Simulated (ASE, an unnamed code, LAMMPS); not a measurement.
# Site preference of a vacancy of Ge in germanene, 1 layer, Si on Ge sites (288 atoms): runs compared

Aim: make a vacancy of Ge at several sites of germanene, 1 layer, Si on Ge sites (288 atoms), relax each, and compare their energies.

Computed with the unnamed code: Kohn-Sham DFT, PBE, PAW (set soft_2), plane waves.

### 1. The cell as built

The cell holds 288 atoms: 228 Ge and 60 Si. Cell: a = 50.294 Å, b = 50.294 Å, c = 16.680 Å, α = 90.0°, β = 90.0°, γ = 120.0°. It derives from Ge (germanene) and Si. 1 layer of germanene (a = 4.03 Å), 12 x 12 cells, biaxial strain +4 %; 16 Å of vacuum; 60 of 288 Ge replaced by Si at random; minimised with a classical potential. Vacuum lies along c.

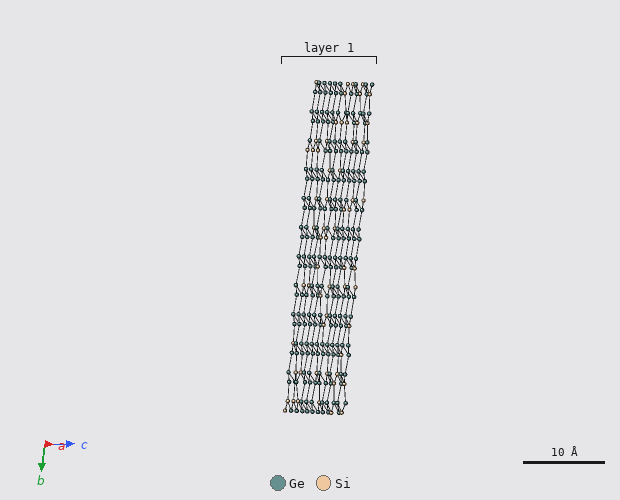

The cell as built.

What the set-up can't give: Only the Γ point is sampled, in a cell whose shortest periodic width is 44 Å.

### 2. The reference run

The reference is a single point at the end of the relaxation.

Every defect cell starts from the geometry of this run and is relaxed in the fixed cell.

Its input, with most atom lines left out:

```yaml
crystal:
  lattice:
    - [50.2944, 0.0, 0.0]
    - [-25.1472, 43.55623, 0.0]
    - [0.0, 0.0, 16.68]
  atoms:
    - { symbol: Ge, position: [0.02737, 0.05418, 0.51793] }
    - { symbol: Si, position: [0.05397, 0.02594, 0.48628] }
    - { symbol: Ge, position: [0.0272, 0.13798, 0.51914] }
    - { symbol: Ge, position: [0.05526, 0.11045, 0.47988] }
    - { symbol: Si, position: [0.0277, 0.2205, 0.51474] }
    - { symbol: Ge, position: [0.05622, 0.19414, 0.48299] }
    - { symbol: Ge, position: [0.02705, 0.30356, 0.51872] }
    [... atom lines 8 to 288 left out ...]
kpoints:
  mp_grid: { grid: [1, 1, 1] }
hamiltonian:
  xc: pbe
scf:
  occupations: { method: gaussian, width: 0.025 }
output:
  forces: true
  populations: true
  dos:
    method: { smearing: { sigma: 0.15 } }
    de: 0.1
    projected: { site_lists: { Ge: [Ge], Si: [Si] } }
  eigenvalues: true
  write_density: true
  write_potential: true
  volumetric_format: npy
  elf: true
```

- free energy per atom: -3532.0723 eV/atom
- r.m.s. force component: 0.00283 eV/Å

No gap is quoted, since levels at the Fermi energy are partly filled.

### 3. The runs

Each row is one run, on 1 × NVIDIA GB200 with 32 threads of Arm Neoverse V2, shared host. The free energy is the program's total, comparable only between runs with the same functional, potentials and atoms.

```tsv
run	atoms	outcome	ionic steps, all passes	free energy (eV)	time	host memory (GiB)	planned on the GPU (GiB)
Single point at the start	288	converged	-	-1017226.283	18 s	7.1	144
Relaxation	288	converged	6	-1017236.812	86 s	7.9	-
Single point at the relaxed geometry	288	converged	-	-1017236.812	42 s	15	147
Vacancy of Ge, site Ge288	287	converged	7	-1012939.206	3 min	7.8	-
Vacancy of Ge, site Ge35	287	converged	12	-1012939.989	4.9 min	7.9	-
Vacancy of Ge, site Ge213	287	converged	6	-1012939.742	2.7 min	7.9	-
Vacancy of Ge, site Ge165	287	converged	8	-1012939.514	3.6 min	7.8	-
Vacancy of Ge, site Ge7	287	converged	8	-1012939.949	3.3 min	7.8	-
```

The surroundings of site Ge35, the cheapest one, after relaxation: 12 atoms, nearest first, with positions taken from that point. Atoms keep their numbers of the cell before the removal, where the removed atom was number 35.

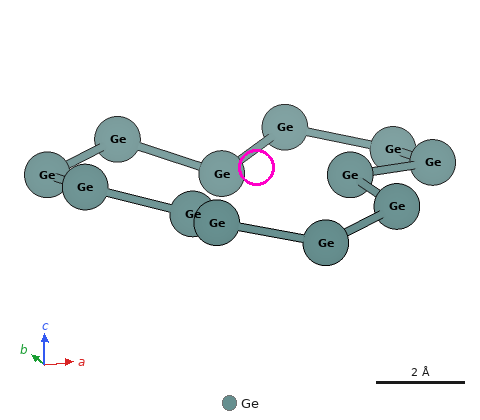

The atoms of the table, within 4.9 Å (arrows a, b, c point along x, y, z); some may hide others. A ring marks the centre wherever it is empty.

```tsv
atom	x	y	z	distance (Å)	bonds
Ge36	1.89	-1.07	-0.01	2.17	2
Ge12	-1.96	-1.20	-0.64	2.38	2
Ge38	0.01	2.33	-0.76	2.45	2
Ge33	2.12	-3.58	-0.11	4.17	3
Ge11	-4.18	-0.10	-0.14	4.18	3
Ge59	4.23	-0.12	-0.13	4.23	3
Ge61	2.03	3.72	-0.17	4.24	3
Ge37	-2.03	3.72	-0.18	4.24	3
Ge9	-2.26	-3.65	-0.17	4.30	3
Ge62	4.18	2.40	-0.49	4.84	3
Ge14	-4.18	2.42	-0.52	4.86	3
Ge10	-0.04	-4.85	-0.48	4.87	3
```

The column of bonds counts only the pairs Ge-Ge within 2.93 Å, Ge-Si within 2.88 Å, Si-Si within 2.77 Å; other neighbours, such as metal atoms beside each other in a compound, aren't counted, and periodic images can show an atom twice.

### 4. The sites compared

All these cells hold the same atoms, so their energies can be compared with no chemical potential.

```tsv
site	neighbours	mean distance (Å)	atoms within 6 Å	energy over the best site (eV)	before relaxation (eV)	gain on relaxing (eV)
Ge35	Ge3	2.53	12	0.00	0.00	0.34
Ge7	Ge3	2.51	12	0.04	0.06	0.37
Ge213	SiGe2	2.50	12	0.25	0.25	0.34
Ge165	Si2Ge	2.49	12	0.48	0.46	0.33
Ge288	Si3	2.45	12	0.78	0.76	0.32
```

Neighbours are those of the relaxed host within 2.93 Å (Ge-Ge), 2.88 Å (Ge-Si); other pairs aren't counted.

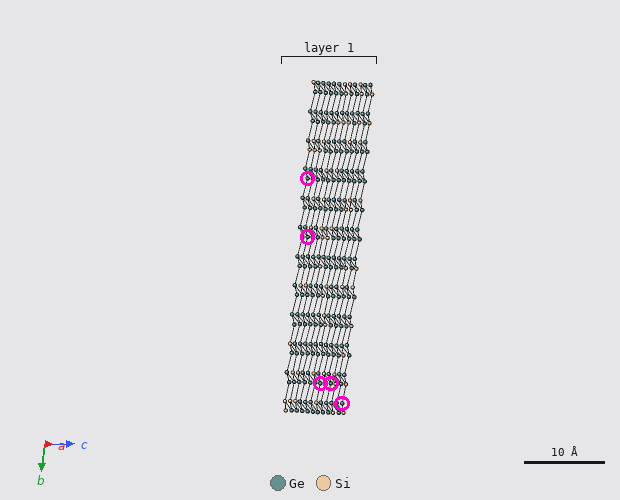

The relaxed cell with the tried sites ringed.

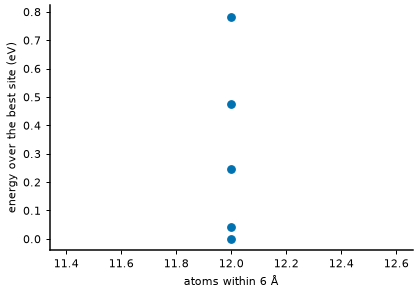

Site energy against the site's surroundings.

### 5. Outcome

The cheapest site is Ge35 (3 neighbours, Ge3); the dearest, Ge288 (3 neighbours, Si3), costs 0.78 eV more. The make-up of the first shell tracks the energy: each Ge neighbour changes it by about -0.25 eV, over 4 kinds of shell. Sites with the same first shell differ by up to 0.04 eV, from their geometry, farther neighbours or both. Relaxation gains 0.32 to 0.37 eV and leaves the best site the same.

**Limits.** Defects are neutral and interact with their images. The defect cells ran without spin polarisation, so cut bonds can't carry moments. Only 5 of the 228 Ge sites were tried; unless symmetry makes the others alike to these, a cheaper one may exist.

The DFT runs together took 20 min of wall time.

[Logs are printed without paths, hosts, clocks, repeated set-up lines and the standing remarks that a program may print on its own settings, such as how far it seeks lower states.]

[Hosts, paths, dates, database ids (printed as entryN), source tags and the programs' standing remarks are cut or masked in the printed files.]
